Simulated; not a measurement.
# Formation energy of C_N in GaN

C on an N site (C_N) in GaN (F4̄3m), in a supercell of 54 atoms. The total energies were computed with HSE06, at geometries from r²SCAN. Formation energies are given with chemical potentials of the pure elements. For N that is the N-rich limit. Other conditions shift all charge states alike, by an amount that depends on the compounds of C too. The solid line is the lowest formation energy, dotted lines continue each charge state, and the slope is the charge.

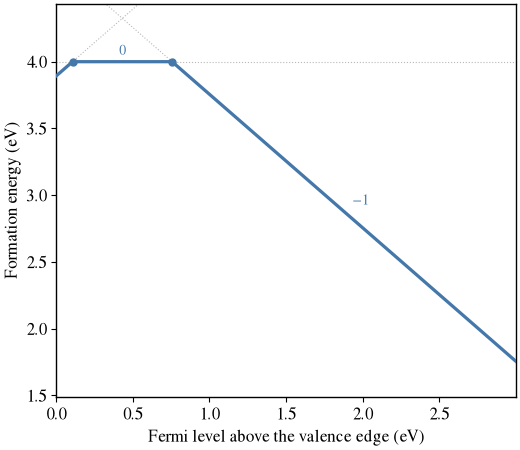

**Which charge state is the lowest with the Fermi level 2.4 eV above the valence edge, and what does the defect cost there?** −1, at 2.36 eV.

**Where is the level ε(0/−1)?** 0.76 eV above the valence edge, which is 2.24 eV below the conduction edge.

**Does it act as a donor or an acceptor when the Fermi level is in the middle of the gap?** As an acceptor: it is negatively charged.

Levels within about 0.2 eV of a band edge can't be told from shallow ones in a cell of 54 atoms. Charge states from +1 to −1 were run. The corrections for finite cell size reach 0.22 eV. The gap is 3.00 eV in HSE06. C is taken from the pure element. If one of its compounds is more stable under these conditions, the defect costs more, by the same amount in every charge state.

Wall times in the study that this comes from, which may hold more runs than are used here, on shared hosts:

| run | level | formula | atoms | charge | k-mesh | cutoff | hardware | wall time |
| --- | --- | --- | --- | --- | --- | --- | --- | --- |
| SCF | HSE06 | Ga27CN26 | 54 | -1 | 2×2×2 | 420 eV | 1 × NVIDIA GB200 (shared by up to 2 runs) with 32 threads of Arm Neoverse V2 | 17 s |
| SCF and fields at the nuclei | HSE06, spin-polarised | Ga27CN26 | 54 | 0 | 2×2×2 | 420 eV | 1 × NVIDIA GB200 (shared by up to 2 runs) with 32 threads of Arm Neoverse V2 | 46 s |
| SCF | HSE06 | Ga27CN26 | 54 | +1 | 2×2×2 | 420 eV | 1 × NVIDIA GB200 (shared by up to 2 runs) with 32 threads of Arm Neoverse V2 | 24 s |
| SCF and fields at the nuclei | HSE06, spin-polarised | Ga27CN26 | 54 | +1 | 2×2×2 | 420 eV | 1 × NVIDIA GB200 (shared by up to 2 runs) with 32 threads of Arm Neoverse V2 | 68 s |
| SCF | HSE06 | GaN | 54 | 0 | 2×2×2 | 420 eV | 1 × NVIDIA GB200 (shared by up to 2 runs) with 32 threads of Arm Neoverse V2 | 9.1 s |
| SCF | HSE06 | GaN | 2 | 0 | 8×8×8 | 420 eV | 1 × NVIDIA GB200 (shared by up to 2 runs) with 32 threads of Arm Neoverse V2 | 5.4 s |
| place-levels (post-processing) | HSE06 | Ga27CN26 | 54 | 0 | – | – | 32 threads of Arm Neoverse V2 | 0.25 s |

Each time is that of one step. Some steps read the files of earlier runs, which need not all be listed here.
